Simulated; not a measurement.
## Electronic structure of C₃H₁₀N₂O₂W (SMILES C[N]=[W]([OH])(=[N]C)[O]C) in real space

Input

```
crystal:
  periodic: [false, false, false]
  atoms:
    - {symbol: C, position_ang: [-1.840157, 1.803161, -1.369443]}
    - {symbol: N, position_ang: [-1.321596, 0.541981, -0.986088]}
    - {symbol: W, position_ang: [-0.263181, -0.732684, -0.414683]}
    - {symbol: O, position_ang: [-0.213183, -2.131854, -1.723627]}
    - {symbol: N, position_ang: [1.373219, -0.140028, -0.209486]}
    - {symbol: C, position_ang: [2.498776, 0.720870, -0.238748]}
    - {symbol: O, position_ang: [-0.888186, -1.330946, 1.266496]}
    - {symbol: C, position_ang: [-0.338692, -1.443282, 2.549994]}
    - {symbol: H, position_ang: [-2.612889, 2.137780, -0.667984]}
    - {symbol: H, position_ang: [-1.059467, 2.571515, -1.407096]}
    - {symbol: H, position_ang: [-2.299527, 1.743972, -2.362555]}
    - {symbol: H, position_ang: [-0.883780, -2.168042, -2.407791]}
    - {symbol: H, position_ang: [2.964360, 0.778450, 0.751327]}
    - {symbol: H, position_ang: [3.254736, 0.345113, -0.937230]}
    - {symbol: H, position_ang: [2.228381, 1.738262, -0.543546]}
    - {symbol: H, position_ang: [0.751014, -1.338017, 2.532195]}
    - {symbol: H, position_ang: [-0.758119, -0.672293, 3.204508]}
    - {symbol: H, position_ang: [-0.591718, -2.423958, 2.963749]}
basis:
  gaussian: {orbitals: def2-TZVPP}
hamiltonian: {xc: pbe0, dispersion: d4}
output: {orbitals: {seedname: orbitals}}
```

Run with:

```sh
dft run in.yaml --threads 4 --pin off --events-out ev --progress --plain --max-ram 66560MiB --backend cuda --devices 0, --max-vram 37GiB
```

Geometry: PBE0-D4/def2-TZVP; core potentials replace the inner electrons of W.

Computed with an electronic-structure code, RKS PBE0-D4/def2-TZVPP.

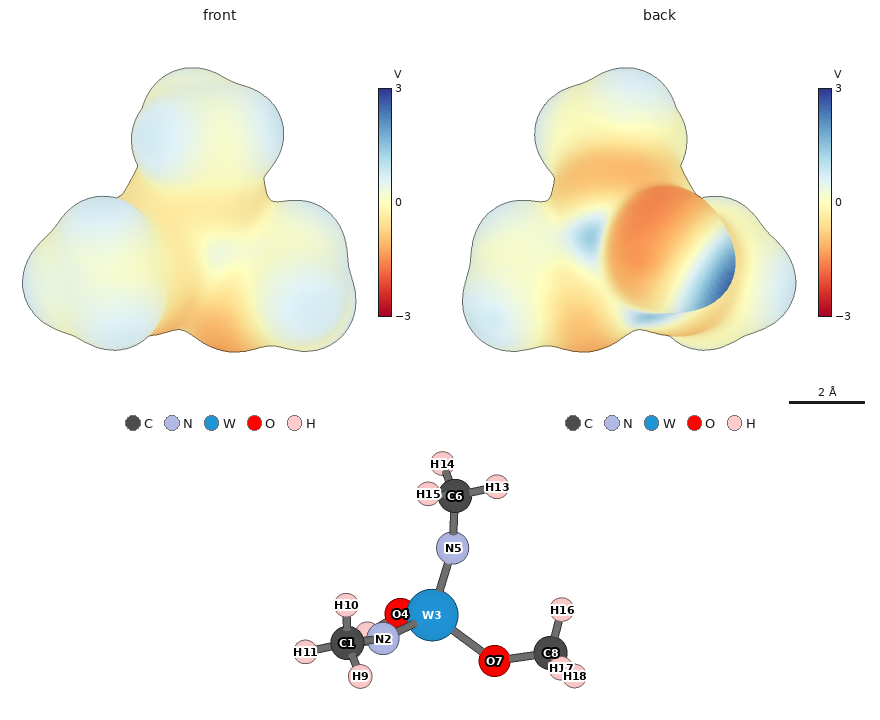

Figure 1. The molecular electrostatic potential painted on the density surface at 0.002 e/bohr³, seen from the front and from behind; red is negative and blue positive. The bare structure is drawn below in the same view.

Q: Describe the electrostatic potential map.

A: The most negative region (about −1.5 V) lies over W3 and O4, the most positive (about +2.3 V) over H12.

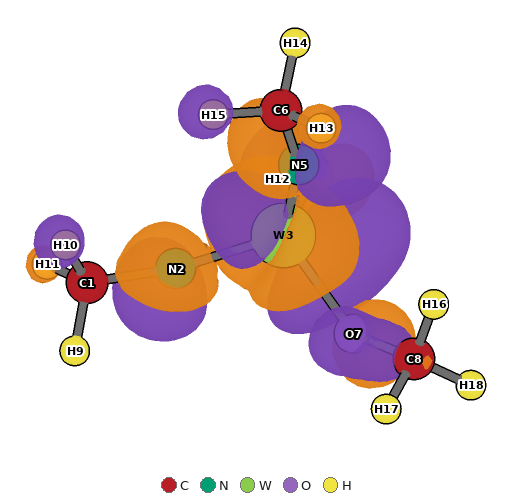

Figure 2. The LUMO at ±0.08 Å⁻³ᐟ² (orange and purple are the two phases), seen at a tilt.

Q: Where does this orbital lie, and at what energy?

A: Its weight (Hirshfeld) is mainly on W3 (about 55 %), N5 (about 10 %), N2 (about 10 %), O7 (about 10 %) and O4 (about 5 %). Its energy is −0.20 eV.

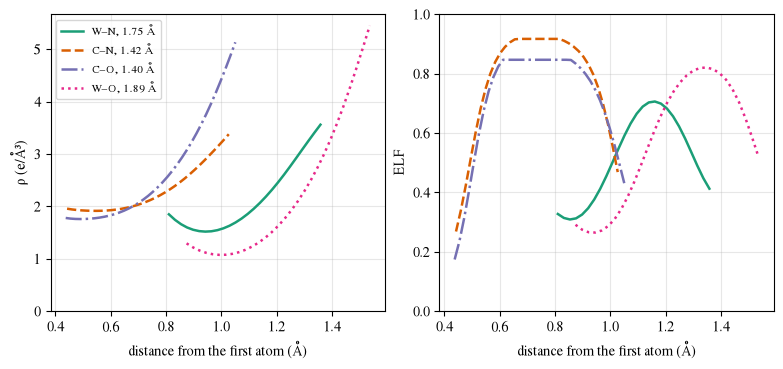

Figure 3. Electron density and ELF along straight lines between neighbouring atoms. The curves leave out the atomic cores.

Q: What can be read from the curves?

A: W–N (1.75 Å): ρ at the midpoint is about 1.6 e/Å³; the ELF peaks at about 0.70 in the valence shell of N, 0.6 Å from its nucleus, and drops to about 0.30 between the two atoms.
C–N (1.42 Å): ρ at the midpoint is about 2 e/Å³; the ELF peaks at about 0.90 between the atoms (a shared electron pair).
C–O (1.40 Å): ρ at the midpoint is about 2.1 e/Å³, with its minimum of 1.8 e/Å³ about 0.5 Å from C; the ELF peaks at about 0.85 between the atoms; a polar covalent bond.
W–O (1.89 Å): the density is about 1.1 e/Å³ at the midpoint; the ELF peaks at about 0.80 in the valence shell of O, 0.5 Å from its nucleus, and drops to about 0.25 between the two atoms.

Cost: the PBE0-D4/def2-TZVPP single point behind this (18 atoms in its input) needed 13 s of wall time on one NVIDIA H100 GPU, with 4 threads of AMD EPYC 7R13. The host and GPU were shared, so the time is rough. The program was a development build.
